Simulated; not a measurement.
Consider Pb(111).

The structure is that after relaxation.

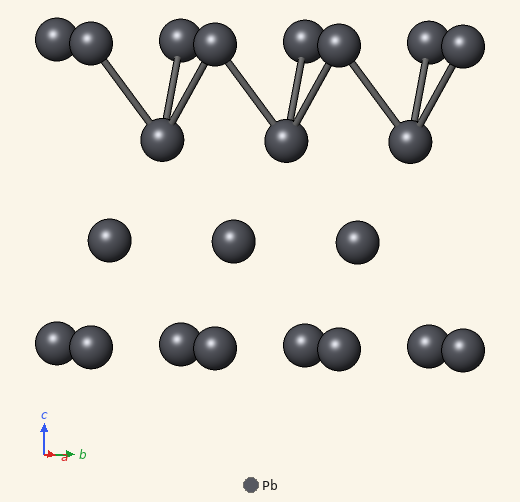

The structure (lead dark grey). Bonds to atoms that aren't drawn are left out. 1×3×1 cells are drawn. Some periodic images of atoms are drawn too.

The cell holds 4 atoms: 4 Pb. Cell: a = 3.500 Å, b = 3.500 Å, c = 26.574 Å, α = 90.0°, β = 90.0°, γ = 60.0°. Vacuum lies along c.

```xyz
4
Lattice="3.5002 0.0000 0.0000 1.7501 3.0312 0.0000 0.0000 0.0000 26.5737" Properties=species:S:1:pos:R:3
Pb    0.0000    0.0000    9.0000
Pb    1.7501    1.0104   11.8579
Pb    3.5002    2.0208   14.6530
Pb    0.0000    0.0000   17.3055
```

Computed with an electronic-structure code: plane-wave DFT, LDA, built-in PAW. Settings: cutoff 420 eV, 10×10×1 k-mesh, smearing width 0.1 eV, metal Pb, face 111, adsorbate K, site top, 4 layers, coverage 0, PAW set soft 2. Values taken over the cell's volume include its vacuum.

Running mean over 2.858 Å of the planar mean; the ramp of the sawtooth is left out.

**Question.** Give the electron's electrostatic potential energy less the Fermi level against z at this level of theory.

In the vacuum the potential turns flat, and its height over the Fermi level, 4.15 eV, is the work function of the face beside that plateau.

Table of electron's electrostatic potential energy less the Fermi level by z:

```tsv
z (Å)	electron's electrostatic potential energy less the Fermi level (eV)
4	4.13
5	4.12
6	3.98
7	2.29
8	-2.88
9	-5.07
10	-5.18
11	-5.20
12	-5.25
13	-5.55
14	-5.41
15	-5.52
16	-6.30
17	-5.42
18	-4.12
19	0.854
20	3.84
21	4.12
22	4.15
23	4.15
```

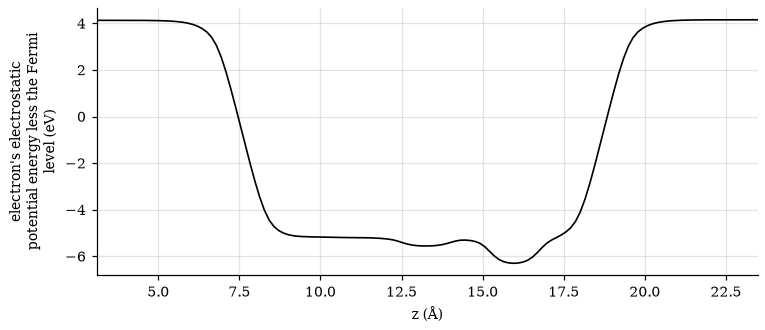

Electron's electrostatic potential energy less the Fermi level against z.

Wall times in the study that this comes from, which may hold more runs than are used here, all on 4 threads of Arm Neoverse V1, shared host:

| run | level | formula | atoms | k-mesh | cutoff | wall time |
| --- | --- | --- | --- | --- | --- | --- |
| relaxation of atoms | LDA | Pb | 4 | 10×10×1 | 420 eV | 11 s |
| relaxation of atoms | LDA | KPb36 | 37 | 4×4×1 | 420 eV | 15 min |
| relaxation of atoms and DOS | LDA | KPb16 | 17 | 5×5×1 | 420 eV | 3.6 min |
| SCF | LDA | KPb16 | 17 | 5×5×1 | 420 eV | 47 s |
| SCF | revPBE | KPb16 | 17 | 5×5×1 | 420 eV | 49 s |
| SCF | PBE | KPb16 | 17 | 5×5×1 | 850 eV | 7 min |
| SCF | PBEsol | KPb16 | 17 | 5×5×1 | 420 eV | 50 s |
| relaxation of atoms and DOS (altered settings) | LDA | KPb16 | 17 | 5×5×1 | 350 eV | 2.7 min |
| relaxation of atoms (altered settings) | LDA | Pb | 4 | 10×10×1 | 420 eV | 11 s |

[Logs are printed without paths, hosts, clocks, repeated set-up lines and the standing remarks that a program may print on its own settings, such as how far it seeks lower states.]

[Hosts, paths, dates, database ids (printed as entryN), source tags and the programs' standing remarks are cut or masked in the printed files.]

[Maps of the electrostatic potential energy from the program leave out the sawtooth potential of an applied field or a dipole correction, so their vacuum need not be flat; planar profiles and work functions include it.]
